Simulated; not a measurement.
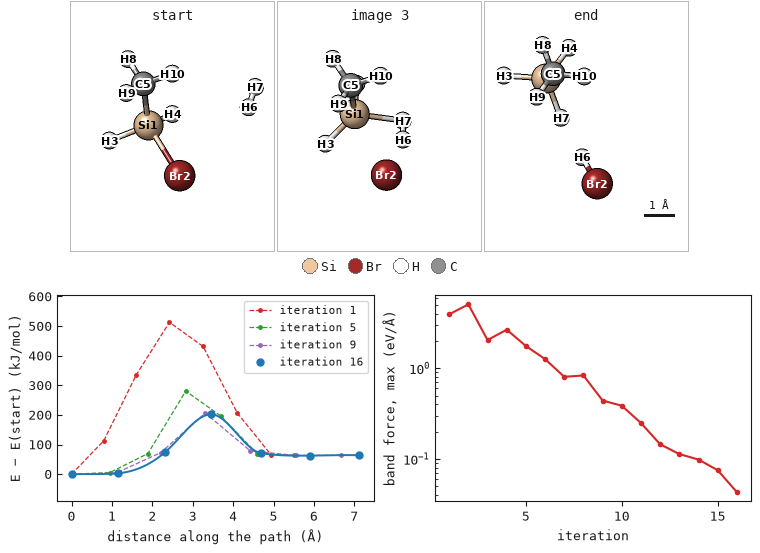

NEB run on CH7BrSi, made up at the start of CH$_{5}$BrSi and H$_{2}$. Images are numbered from 0 (start) to 6 (end). The plot follows the band through its iterations. Style: ball-and-stick. Shown at a tilt.

All numbers below come from an electronic-structure code, RKS PBE0-D4/def2-SVP.

Input file:
```yaml
crystal:
  periodic: [false, false, false]
  atoms:
    - {symbol: Si, position_ang: [-0.882709, -0.655488, -0.189930]}
    - {symbol: Br, position_ang: [0.379418, -1.622244, -1.754607]}
    - {symbol: H, position_ang: [-1.920501, -1.642328, 0.194853]}
    - {symbol: H, position_ang: [-1.525563, 0.522534, -0.819967]}
    - {symbol: C, position_ang: [0.179083, -0.172812, 1.255655]}
    - {symbol: H, position_ang: [1.307211, 1.544633, -1.807695]}
    - {symbol: H, position_ang: [1.283155, 2.241750, -1.540722]}
    - {symbol: H, position_ang: [-0.435497, 0.299735, 2.027136]}
    - {symbol: H, position_ang: [0.664112, -1.049780, 1.688353]}
    - {symbol: H, position_ang: [0.951292, 0.534002, 0.946825]}
basis:
  gaussian: {orbitals: def2-SVP}
hamiltonian: {xc: pbe0, dispersion: d4}
neb:
  images: 5
  climbing: true
  max_iterations: 40
  initial_path: idpp
  final_atoms:
    - {symbol: Si, position_ang: [-1.009925, 0.537992, -0.179020]}
    - {symbol: Br, position_ang: [2.615232, -1.118042, -1.796034]}
    - {symbol: H, position_ang: [-2.319984, -0.160276, -0.253423]}
    - {symbol: H, position_ang: [-1.248585, 1.989128, 0.037083]}
    - {symbol: C, position_ang: [0.074246, -0.183341, 1.158744]}
    - {symbol: H, position_ang: [1.349256, -0.459672, -1.764129]}
    - {symbol: H, position_ang: [-0.355543, 0.392447, -1.516094]}
    - {symbol: H, position_ang: [-0.403415, -0.077405, 2.135500]}
    - {symbol: H, position_ang: [0.258221, -1.245408, 0.982459]}
    - {symbol: H, position_ang: [1.040497, 0.324578, 1.194813]}
```

Command:
```bash
dft run in.yaml --threads 4 --pin off --events-out ev --progress --plain --max-ram 9574MiB
```

### Judge this run.

The run is converged, with reservations. The band converged in 16 iterations. The largest component of the band force went from 3.9 to 0.043 eV/Å. The climbing image converged on the top of the path. The largest force component is 0.52 eV/Å at the start and 0.27 eV/Å at the end; unless such forces sit on atoms held in place, that end is no minimum, and the barrier measured from it can be far off. The first iteration put the highest image at 512.8 kJ/mol. The highest point, image 3, lies 201.9 kJ/mol above the start and 138.3 kJ/mol above the end; the end is at +63.6 kJ/mol relative to the start.

Limits of the set-up: the start holds two separate molecules, 3.0 Å apart at their closest, whose relative position is a soft coordinate.

A run of the calculation behind this (10 atoms in its input) took 2.1 min of wall time on 4 threads of Arm Neoverse V2. The host was shared with other jobs. The program was a development build.
